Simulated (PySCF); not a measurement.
Run report: CH$_{3}$O (charge +1), single-point calculation

The run: single-point calculation of CH$_{3}$O, charge +1. Method and program: NEVPT2/cc-pVDZ, RHF (PySCF 2.14.0).

The geometry is that of the parent species in another charge or spin state. The geometry comes from this level: PBE0-D4/def2-TZVP. Figures and captions count atoms from 1; the log counts them from 0 in places.

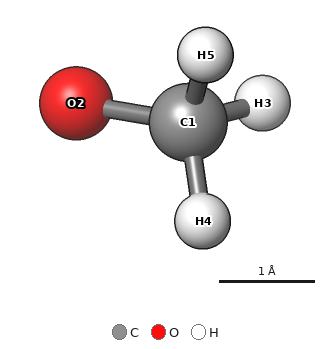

*The structure as given in the input (ball-and-stick view, seen at a tilt; atoms are numbered from 1 in the order of the input).*

Bond lengths as drawn: C–H 1.10 to 1.11 Å and C–O 1.36 Å.

Input file (run.py)
```python
import numpy
from pyscf import gto, scf, mp, mcscf, mrpt

mol = gto.M(
    atom='''
C   -0.000300   0.051900   0.013800
O    0.981100  -0.843300  -0.254000
H   -0.948700  -0.508200  -0.108100
H   -0.041600   0.884500  -0.703800
H    0.009500   0.415200   1.052100
''',
    verbose=4,
    basis='cc-pvdz',
    max_memory=1860,
    charge=1,
)

mf = mol.RHF()
mf.conv_tol = 1e-10
mf.kernel()
if not mf.converged:
    mf = mf.newton().run(mf.mo_coeff, mf.mo_occ)

pt = mp.MP2(scf.addons.convert_to_uhf(mf)).run()
noons, natorbs = mcscf.addons.make_natural_orbitals(pt)
print('natural occupations', numpy.round(noons[:40], 4))
cas = mcscf.CASSCF(mf, 7, 6)
cas.fix_spin_(ss=0.0)
cas.natorb = True
cas.kernel(natorbs)
e_pt2 = mrpt.NEVPT(cas).kernel()
etot = cas.e_tot + e_pt2
print('Final energy', etot)
```

Hardware: 1 thread of Arm Neoverse V1, 24 GiB of memory available, shared host.

Launched with:
```bash
OMP_NUM_THREADS=1 python run.py
```

The program's output
```
PySCF version 2.14.0

[INPUT] num. atoms = 5
[INPUT] num. electrons = 16
[INPUT] charge = 1
[INPUT] spin (= nelec alpha-beta = 2S) = 0
[INPUT] symmetry False subgroup None
[INPUT] Mole.unit = angstrom
[INPUT] Symbol           X                Y                Z      unit          X                Y                Z       unit  Magmom
[INPUT]  1 C     -0.000300000000   0.051900000000   0.013800000000 AA   -0.000566917837   0.098076785865   0.026078220519 Bohr   0.0
[INPUT]  2 O      0.981100000000  -0.843300000000  -0.254000000000 AA    1.854010300811  -1.593606040846  -0.479990435640 Bohr   0.0
[INPUT]  3 H     -0.948700000000  -0.508200000000  -0.108100000000 AA   -1.792783174375  -0.960358816504  -0.204279394065 Bohr   0.0
[INPUT]  4 H     -0.041600000000   0.884500000000  -0.703800000000 AA   -0.078612606782   1.671462757178  -1.329989246469 Bohr   0.0
[INPUT]  5 H      0.009500000000   0.415200000000   1.052100000000 AA    0.017952398183   0.784614286919   1.988180855655 Bohr   0.0

nuclear repulsion = 34.543427894706
number of shells = 19
number of NR pGTOs = 73
number of NR cGTOs = 43
basis = cc-pvdz
ecp = {}

******** <class 'pyscf.scf.hf.RHF'> ********
method = RHF
initial guess = minao
damping factor = 0
level_shift factor = 0
DIIS = <class 'pyscf.scf.diis.CDIIS'>
diis_start_cycle = 1
diis_space = 8
diis_damp = 0
SCF conv_tol = 1e-10
SCF conv_tol_grad = None
SCF max_cycles = 50
direct_scf = True
direct_scf_tol = 1e-13
Set gradient conv threshold to 1e-05
Initial guess from minao.
init E= -114.34833264098
  HOMO = -0.329060604592438  LUMO = -0.312366751344705  gap/eV = 0.45426
cycle= 1 E= -113.806426490058  delta_E= 0.542  |g|= 0.614  |ddm|= 1.88
  HOMO = -0.799881252783474  LUMO = -0.429179240570928  gap/eV = 10.08732
cycle= 2 E= -113.906275339468  delta_E= -0.0998  |g|= 0.511  |ddm|= 0.718
  HOMO = -0.835235469670165  LUMO = -0.427302617509993  gap/eV = 11.10042
cycle= 3 E= -113.957147403064  delta_E= -0.0509  |g|= 0.0934  |ddm|= 0.292
  HOMO = -0.816667776618205  LUMO = -0.371480592510755  gap/eV = 12.11416
cycle= 4 E= -113.964106514909  delta_E= -0.00696  |g|= 0.069  |ddm|= 0.131
  HOMO = -0.825895409501482  LUMO = -0.372602885256183  gap/eV = 12.33472
cycle= 5 E= -113.966979012029  delta_E= -0.00287  |g|= 0.0213  |ddm|= 0.0936
  HOMO = -0.825759519506549  LUMO = -0.370768442862032  gap/eV = 12.38094
cycle= 6 E= -113.967532983342  delta_E= -0.000554  |g|= 0.00465  |ddm|= 0.0526
  HOMO = -0.825972770586536  LUMO = -0.370918862503967  gap/eV = 12.38265
cycle= 7 E= -113.967547594992  delta_E= -1.46e-05  |g|= 0.00053  |ddm|= 0.00897
  HOMO = -0.825854117270014  LUMO = -0.370832001064171  gap/eV = 12.38178
cycle= 8 E= -113.967547719835  delta_E= -1.25e-07  |g|= 0.000127  |ddm|= 0.000684
  HOMO = -0.825842472418228  LUMO = -0.370811899458923  gap/eV = 12.38201
cycle= 9 E= -113.967547728826  delta_E= -8.99e-09  |g|= 4.09e-05  |ddm|= 0.000177
  HOMO = -0.82583989565157  LUMO = -0.370811773734072  gap/eV = 12.38195
cycle= 10 E= -113.967547730274  delta_E= -1.45e-09  |g|= 2.04e-05  |ddm|= 6.04e-05
  HOMO = -0.825840207431827  LUMO = -0.370811278396808  gap/eV = 12.38197
cycle= 11 E= -113.967547731052  delta_E= -7.78e-10  |g|= 1.27e-05  |ddm|= 4.91e-05
  HOMO = -0.825840865640587  LUMO = -0.370811829128386  gap/eV = 12.38197
cycle= 12 E= -113.967547731507  delta_E= -4.55e-10  |g|= 3.97e-06  |ddm|= 6.26e-05
  HOMO = -0.825840521710951  LUMO = -0.370811541857131  gap/eV = 12.38197
cycle= 13 E= -113.967547731534  delta_E= -2.79e-11  |g|= 2.04e-06  |ddm|= 1.48e-05
  HOMO = -0.825840611643217  LUMO = -0.370811616237446  gap/eV = 12.38197
```

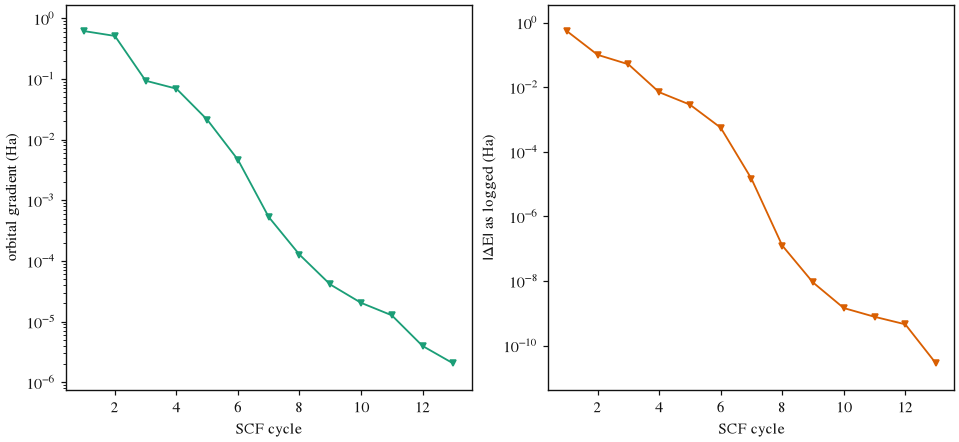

*Convergence of the self-consistent field: orbital gradient and size of the energy change against the SCF cycle.*

The residual falls at every step.

```
Extra cycle  E= -113.967547731541  delta_E= -6.93e-12  |g|= 1.98e-06  |ddm|= 3.53e-06
converged SCF energy = -113.967547731541

******** <class 'pyscf.mp.ump2.UMP2'> ********
nocc = (np.int64(8), np.int64(8)), nmo = (43, 43)
E(UMP2) = -114.265201554757  E_corr = -0.297653823215942
E(SCS-UMP2) = -114.266452439793  E_corr = -0.298904708251526
E_corr(same-spin) = -0.0672460149318503
E_corr(oppo-spin) = -0.230407808284091
natural occupations [1.9999e+00 1.9998e+00 1.9848e+00 1.9773e+00 1.9771e+00 1.9690e+00
 1.9606e+00 1.9416e+00 4.8900e-02 2.9200e-02 1.7800e-02 1.3400e-02
 1.1900e-02 1.1400e-02 7.5000e-03 6.3000e-03 6.0000e-03 5.3000e-03
 5.2000e-03 4.6000e-03 3.2000e-03 3.1000e-03 2.4000e-03 2.2000e-03
 2.0000e-03 1.4000e-03 1.1000e-03 1.0000e-03 9.0000e-04 8.0000e-04
 8.0000e-04 7.0000e-04 5.0000e-04 4.0000e-04 4.0000e-04 3.0000e-04
 3.0000e-04 3.0000e-04 2.0000e-04 1.0000e-04]

******** <class 'pyscf.mcscf.mc1step.CASSCF'> ********
CAS (3e+3e, 7o), ncore = 5, nvir = 31
max_cycle_macro = 50
max_cycle_micro = 4
conv_tol = 1e-07
conv_tol_grad = None
orbital rotation max_stepsize = 0.02
orbital rotation threshold for CI restart = 0.01
augmented hessian ah_max_cycle = 30
augmented hessian ah_conv_tol = 1e-12
augmented hessian ah_linear dependence = 1e-14
augmented hessian ah_level shift = 1e-08
augmented hessian ah_start_tol = 2.5
augmented hessian ah_start_cycle = 3
augmented hessian ah_grad_trust_region = 3
kf_trust_region = 3
kf_interval = 4
ci_response_space = 4
ci_grad_trust_region = 3
with_dep4 0
natorb = True
canonicalization = True
sorting_mo_energy = False
ao2mo_level = 2
internal_rotation = False
******** <class 'pyscf.fci.addons.SpinPenaltyFCISolver'> ********
max. cycles = 50
conv_tol = 1e-08
davidson only = True
linear dependence = 1e-12
level shift = 0.001
max iter space = 12
nroots = 1
pspace_size = 400
spin = None
CASCI E = -114.040862295094  S^2 = 0.0000000
Set conv_tol_grad to 0.000316228
macro iter   1 ( 21 JK    4 micro), CASSCF E = -114.051552453684  dE = -1.06901586e-02  S^2 = 0.0000000
               |grad[o]|=0.108  |grad[c]|=0.0194  |ddm|=0.0491  |maxRot[o]|=0.315
macro iter   2 ( 21 JK    4 micro), CASSCF E = -114.065208380800  dE = -1.36559271e-02  S^2 = 0.0000000
               |grad[o]|=0.0773  |grad[c]|=0.0194  |ddm|=0.0524  |maxRot[o]|=0.315
macro iter   3 ( 21 JK    4 micro), CASSCF E = -114.073812321420  dE = -8.60394062e-03  S^2 = 0.0000000
               |grad[o]|=0.0524  |grad[c]|=0.0128  |ddm|=0.0283  |maxRot[o]|= 0.29
macro iter   4 ( 21 JK    4 micro), CASSCF E = -114.072643429584  dE =  1.16889184e-03  S^2 = 0.0000000
               |grad[o]|=0.0132  |grad[c]|=0.0534  |ddm|=0.0136  |maxRot[o]|= 0.31
macro iter   5 ( 21 JK    4 micro), CASSCF E = -114.074743945879  dE = -2.10051629e-03  S^2 = 0.0000000
               |grad[o]|=0.0208  |grad[c]|=0.00726  |ddm|=0.00432  |maxRot[o]|=0.0951
macro iter   6 ( 19 JK    4 micro), CASSCF E = -114.075488921534  dE = -7.44975655e-04  S^2 = 0.0000000
               |grad[o]|=0.0101  |grad[c]|=0.00469  |ddm|=0.00353  |maxRot[o]|=0.0647
macro iter   7 ( 15 JK    4 micro), CASSCF E = -114.075597261360  dE = -1.08339827e-04  S^2 = 0.0000000
               |grad[o]|=0.00292  |grad[c]|=0.00131  |ddm|=0.00333  |maxRot[o]|=0.0284
macro iter   8 ( 16 JK    4 micro), CASSCF E = -114.075615581040  dE = -1.83196798e-05  S^2 = 0.0000000
               |grad[o]|=0.00111  |grad[c]|=0.000308  |ddm|=0.00113  |maxRot[o]|=0.0124
macro iter   9 (  9 JK    2 micro), CASSCF E = -114.075616568555  dE = -9.87514724e-07  S^2 = 0.0000000
               |grad[o]|=0.000247  |grad[c]|=0.000171  |ddm|=0.000551  |maxRot[o]|=0.00344
macro iter  10 (  4 JK    1 micro), CASSCF E = -114.075616600340  dE = -3.17853903e-08  S^2 = 0.0000000
               |grad[o]|=0.000102  |grad[c]|=7.38e-05  |ddm|=0.000144  |maxRot[o]|=0.000344
1-step CASSCF converged in  10 macro (168 JK  35 micro) steps
CASSCF canonicalization
Natural occ [1.96804453 1.91750901 1.89884883 0.16222302 0.03163178 0.01395009
 0.00779274]
Natural orbital (expansion on meta-Lowdin AOs) in CAS space
               #1        #2        #3        #4        #5
0 C 1s          -0.00244  -0.00000   0.00013  -0.00006  -0.00071
0 C 2s           0.15061   0.00005   0.05881   0.01553   0.38643
0 C 3s          -0.03807  -0.00000  -0.00449   0.01112  -0.01465
0 C 2px          0.33735  -0.00261  -0.50656   0.20734   0.49244
0 C 2py         -0.38642   0.01684  -0.44259   0.22292  -0.42168
0 C 2pz         -0.11316  -0.06576  -0.10383   0.05381  -0.12703
0 C 3px         -0.06087   0.00032   0.04394  -0.03862  -0.08147
0 C 3py          0.05971  -0.00236   0.02749  -0.03190   0.07566
0 C 3pz          0.01773   0.00899   0.00607  -0.00741   0.02261
0 C 3dxy        -0.03396  -0.00847   0.02886  -0.04106  -0.04393
0 C 3dyz         0.01559  -0.02963   0.01429  -0.00137   0.02429
0 C 3dz^2       -0.02922  -0.01635  -0.02179   0.03228  -0.03790
0 C 3dxz        -0.01069   0.02804   0.00688  -0.00801  -0.01343
0 C 3dx2-y2      0.00045  -0.00783  -0.01508  -0.04631  -0.01357
1 O 1s          -0.00226  -0.00000  -0.00017  -0.00001   0.00078
1 O 2s           0.10123  -0.00002  -0.05264   0.00146  -0.30511
1 O 3s          -0.03528   0.00000   0.00064   0.00822  -0.08686
1 O 2px         -0.59919   0.02632  -0.31390  -0.60230   0.33825
1 O 2py          0.52343  -0.25214  -0.39013  -0.57321  -0.30729
1 O 2pz          0.15722   0.93915  -0.09702  -0.13633  -0.09196
1 O 3px          0.03368  -0.00038   0.01537   0.05243  -0.19199
1 O 3py         -0.03000   0.00377   0.01971   0.04666   0.18980
1 O 3pz         -0.00899  -0.01395   0.00486   0.01100   0.05634
1 O 3dxy        -0.03933   0.00502   0.00548  -0.00447   0.01658
1 O 3dyz         0.01070   0.01309  -0.00660  -0.00977  -0.00397
1 O 3dz^2       -0.02178   0.00746  -0.00091  -0.00039   0.00227
1 O 3dxz        -0.01185  -0.01709   0.00082  -0.00216   0.00436
1 O 3dx2-y2      0.00517   0.00336   0.02373   0.03508   0.00794
2 H 1s          -0.01411   0.00055   0.47240  -0.36358  -0.03635
2 H 2s          -0.00700  -0.00010  -0.07559   0.08129  -0.00559
2 H 2px         -0.00505  -0.00011   0.03142  -0.03986   0.00053
2 H 2py          0.00131   0.00135   0.00744  -0.01885  -0.01320
2 H 2pz          0.00049  -0.00507   0.00107  -0.00385  -0.00355
3 H 1s          -0.08868   0.15096  -0.13034   0.13847  -0.01819
3 H 2s           0.00714  -0.00962   0.01604  -0.01575   0.00380
3 H 2px         -0.00483  -0.00394   0.00044  -0.00530  -0.00202
3 H 2py          0.00953  -0.00829   0.00772  -0.01202   0.01007
3 H 2pz         -0.00041   0.00795  -0.00398   0.00775  -0.00039
4 H 1s          -0.08873  -0.15134  -0.13026   0.13886  -0.01820
4 H 2s           0.00715   0.00967   0.01607  -0.01581   0.00381
4 H 2px         -0.00466   0.00449   0.00074  -0.00588  -0.00183
4 H 2py          0.00799   0.00330   0.00471  -0.00664   0.00850
4 H 2pz          0.00537   0.01082   0.00725  -0.01244   0.00547
               #6        #7
0 C 1s           0.00000  -0.00068
0 C 2s          -0.00004   0.15257
0 C 3s          -0.00004   0.02309
0 C 2px         -0.00778  -0.48148
0 C 2py          0.07479  -0.36124
0 C 2pz         -0.27869  -0.08286
0 C 3px         -0.00628  -0.04260
0 C 3py          0.05874  -0.00238
0 C 3pz         -0.21913   0.00054
0 C 3dxy         0.05726  -0.06112
0 C 3dyz         0.15401   0.04060
0 C 3dz^2        0.08742   0.03945
0 C 3dxz        -0.19445  -0.00905
0 C 3dx2-y2      0.03937  -0.20189
1 O 1s          -0.00000  -0.00001
1 O 2s          -0.00001   0.01340
1 O 3s          -0.00005  -0.01889
1 O 2px          0.00119   0.08392
1 O 2py         -0.01162   0.08966
1 O 2pz          0.04317   0.02159
1 O 3px         -0.02306  -0.15039
1 O 3py          0.21688  -0.17700
1 O 3pz         -0.80934  -0.04360
1 O 3dxy        -0.01668  -0.01972
1 O 3dyz        -0.02937  -0.01828
1 O 3dz^2       -0.01782   0.01008
1 O 3dxz         0.05855  -0.00598
1 O 3dx2-y2     -0.00694   0.04815
2 H 1s           0.00038  -0.63520
2 H 2s          -0.00012   0.16625
2 H 2px          0.00099  -0.08701
2 H 2py         -0.00883  -0.05623
2 H 2pz          0.03348  -0.01234
3 H 1s          -0.18938   0.13693
3 H 2s           0.03304   0.01855
3 H 2px          0.04178   0.00489
3 H 2py          0.02289  -0.00323
3 H 2pz         -0.03230   0.03076
4 H 1s           0.18914   0.13744
4 H 2s          -0.03306   0.01851
4 H 2px         -0.04382   0.00308
4 H 2py         -0.00438   0.01257
4 H 2pz         -0.03703  -0.02856
<CAS-nat-orb|mo-hf>  6      3        0.43447643
<CAS-nat-orb|mo-hf>  6      6        0.84614888
<CAS-nat-orb|mo-hf>  7      5        0.71134915
<CAS-nat-orb|mo-hf>  7      8        0.70216779
<CAS-nat-orb|mo-hf>  8      7       -0.96729392
<CAS-nat-orb|mo-hf>  9      9       -0.97459672
<CAS-nat-orb|mo-hf>  10     13      -0.54771705
<CAS-nat-orb|mo-hf>  10     16      -0.66059333
<CAS-nat-orb|mo-hf>  11     15      -0.46648190
<CAS-nat-orb|mo-hf>  11     21      -0.70103135
<CAS-nat-orb|mo-hf>  12     11      -0.47120045
<CAS-nat-orb|mo-hf>  12     17       0.59502522
CASSCF energy = -114.075616600340
CASCI E = -114.075616600340  E(CI) = -14.0565575345047  S^2 = 0.0000000

******** <class 'pyscf.mrpt.nevpt2.NEVPT'> ********
NEVPT2 (3e+3e, 7o), ncore = 5, nvir = 31
root = 0
Natural occ [1.96804453 1.91750901 1.89884883 0.16222302 0.03163178 0.01395009
 0.00779274]
Natural orbital (expansion on meta-Lowdin AOs) in CAS space
               #1        #2        #3        #4        #5
0 C 1s          -0.00244  -0.00000   0.00013  -0.00006  -0.00071
0 C 2s           0.15061   0.00005   0.05881   0.01553   0.38643
0 C 3s          -0.03807  -0.00000  -0.00449   0.01112  -0.01465
0 C 2px          0.33735  -0.00261  -0.50656   0.20734   0.49244
0 C 2py         -0.38642   0.01684  -0.44259   0.22292  -0.42168
0 C 2pz         -0.11316  -0.06576  -0.10383   0.05381  -0.12703
0 C 3px         -0.06087   0.00032   0.04394  -0.03862  -0.08147
0 C 3py          0.05971  -0.00236   0.02749  -0.03190   0.07566
0 C 3pz          0.01773   0.00899   0.00607  -0.00741   0.02261
0 C 3dxy        -0.03396  -0.00847   0.02886  -0.04106  -0.04393
0 C 3dyz         0.01559  -0.02963   0.01429  -0.00137   0.02429
0 C 3dz^2       -0.02922  -0.01635  -0.02179   0.03228  -0.03790
0 C 3dxz        -0.01069   0.02804   0.00688  -0.00801  -0.01343
0 C 3dx2-y2      0.00045  -0.00783  -0.01508  -0.04631  -0.01357
1 O 1s          -0.00226  -0.00000  -0.00017  -0.00001   0.00078
1 O 2s           0.10123  -0.00002  -0.05264   0.00146  -0.30511
1 O 3s          -0.03528   0.00000   0.00064   0.00822  -0.08686
1 O 2px         -0.59919   0.02632  -0.31390  -0.60230   0.33825
1 O 2py          0.52343  -0.25214  -0.39013  -0.57321  -0.30729
1 O 2pz          0.15722   0.93915  -0.09702  -0.13633  -0.09196
1 O 3px          0.03368  -0.00038   0.01537   0.05243  -0.19199
1 O 3py         -0.03000   0.00377   0.01971   0.04666   0.18980
1 O 3pz         -0.00899  -0.01395   0.00486   0.01100   0.05634
1 O 3dxy        -0.03933   0.00502   0.00548  -0.00447   0.01658
1 O 3dyz         0.01070   0.01309  -0.00660  -0.00977  -0.00397
1 O 3dz^2       -0.02178   0.00746  -0.00091  -0.00039   0.00227
1 O 3dxz        -0.01185  -0.01709   0.00082  -0.00216   0.00436
1 O 3dx2-y2      0.00517   0.00336   0.02373   0.03508   0.00794
2 H 1s          -0.01411   0.00055   0.47240  -0.36358  -0.03635
2 H 2s          -0.00700  -0.00010  -0.07559   0.08129  -0.00559
2 H 2px         -0.00505  -0.00011   0.03142  -0.03986   0.00053
2 H 2py          0.00131   0.00135   0.00744  -0.01885  -0.01320
2 H 2pz          0.00049  -0.00507   0.00107  -0.00385  -0.00355
3 H 1s          -0.08868   0.15096  -0.13034   0.13847  -0.01819
3 H 2s           0.00714  -0.00962   0.01604  -0.01575   0.00380
3 H 2px         -0.00483  -0.00394   0.00044  -0.00530  -0.00202
3 H 2py          0.00953  -0.00829   0.00772  -0.01202   0.01007
3 H 2pz         -0.00041   0.00795  -0.00398   0.00775  -0.00039
4 H 1s          -0.08873  -0.15134  -0.13026   0.13886  -0.01820
4 H 2s           0.00715   0.00967   0.01607  -0.01581   0.00381
4 H 2px         -0.00466   0.00449   0.00074  -0.00588  -0.00183
4 H 2py          0.00799   0.00330   0.00471  -0.00664   0.00850
4 H 2pz          0.00537   0.01082   0.00725  -0.01244   0.00547
               #6        #7
0 C 1s           0.00000  -0.00068
0 C 2s          -0.00004   0.15257
0 C 3s          -0.00004   0.02309
0 C 2px         -0.00778  -0.48148
0 C 2py          0.07479  -0.36124
0 C 2pz         -0.27869  -0.08286
0 C 3px         -0.00628  -0.04260
0 C 3py          0.05874  -0.00238
0 C 3pz         -0.21913   0.00054
0 C 3dxy         0.05726  -0.06112
0 C 3dyz         0.15401   0.04060
0 C 3dz^2        0.08742   0.03945
0 C 3dxz        -0.19445  -0.00905
0 C 3dx2-y2      0.03937  -0.20189
1 O 1s          -0.00000  -0.00001
1 O 2s          -0.00001   0.01340
1 O 3s          -0.00005  -0.01889
1 O 2px          0.00119   0.08392
1 O 2py         -0.01162   0.08966
1 O 2pz          0.04317   0.02159
1 O 3px         -0.02306  -0.15039
1 O 3py          0.21688  -0.17700
1 O 3pz         -0.80934  -0.04360
1 O 3dxy        -0.01668  -0.01972
1 O 3dyz        -0.02937  -0.01828
1 O 3dz^2       -0.01782   0.01008
1 O 3dxz         0.05855  -0.00598
1 O 3dx2-y2     -0.00694   0.04815
2 H 1s           0.00038  -0.63520
2 H 2s          -0.00012   0.16625
2 H 2px          0.00099  -0.08701
2 H 2py         -0.00883  -0.05623
2 H 2pz          0.03348  -0.01234
3 H 1s          -0.18938   0.13693
3 H 2s           0.03304   0.01855
3 H 2px          0.04178   0.00489
3 H 2py          0.02289  -0.00323
3 H 2pz         -0.03230   0.03076
4 H 1s           0.18914   0.13744
4 H 2s          -0.03306   0.01851
4 H 2px         -0.04382   0.00308
4 H 2py         -0.00438   0.01257
4 H 2pz         -0.03703  -0.02856
<CAS-nat-orb|mo-hf>  6      3        0.43447643
<CAS-nat-orb|mo-hf>  6      6        0.84614888
<CAS-nat-orb|mo-hf>  7      5        0.71134915
<CAS-nat-orb|mo-hf>  7      8        0.70216779
<CAS-nat-orb|mo-hf>  8      7       -0.96729392
<CAS-nat-orb|mo-hf>  9      9       -0.97459672
<CAS-nat-orb|mo-hf>  10     13      -0.54771705
<CAS-nat-orb|mo-hf>  10     16      -0.66059333
<CAS-nat-orb|mo-hf>  11     15      -0.46648190
<CAS-nat-orb|mo-hf>  11     21      -0.70103135
<CAS-nat-orb|mo-hf>  12     11      -0.47120045
<CAS-nat-orb|mo-hf>  12     17       0.59502522
Sr    (-1)',   E = -0.01340704729104
Si    (+1)',   E = -0.00563938335279
Sijrs (0)  ,   E = -0.04398933015464
Sijr  (+1) ,   E = -0.01064240952395
Srsi  (-1) ,   E = -0.03475357862170
Srs   (-2) ,   E = -0.03174993270215
Sij   (+2) ,   E = -0.00417410820507
Sir   (0)' ,   E = -0.06316638010645
Nevpt2 Energy = -0.207522169957789
Final energy -114.28313877029775
```

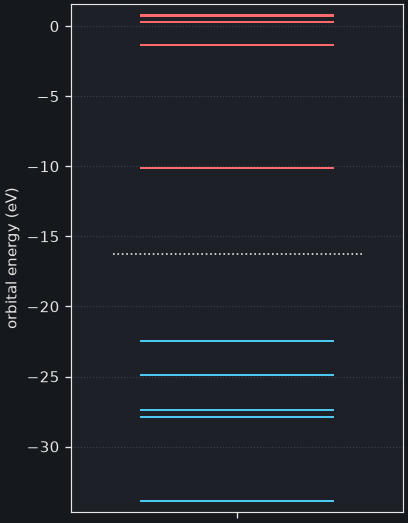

*Orbital energies near the frontier (SCF reference); the dotted line parts filled from empty levels, and levels within 0.02 eV of each other stand side by side.*

Highest filled −22.47 eV, lowest empty −10.09 eV, 12.38 eV apart.

Results in brief

| quantity | value |
| --- | --- |
| outcome | converged |
| total energy | −114.283139 hartree |
| SCF energy | −113.967548 hartree |
| correlation energy | −0.315591 hartree |
| basis functions | 43 |
| HOMO of the SCF reference | −22.47 eV |
| LUMO of the SCF reference | −10.09 eV |
| wall time | 3.6 s |
| peak memory | 0.13 GiB |

Notes

The record of the run, not the program, notes: dipole of an ion depends on the origin.
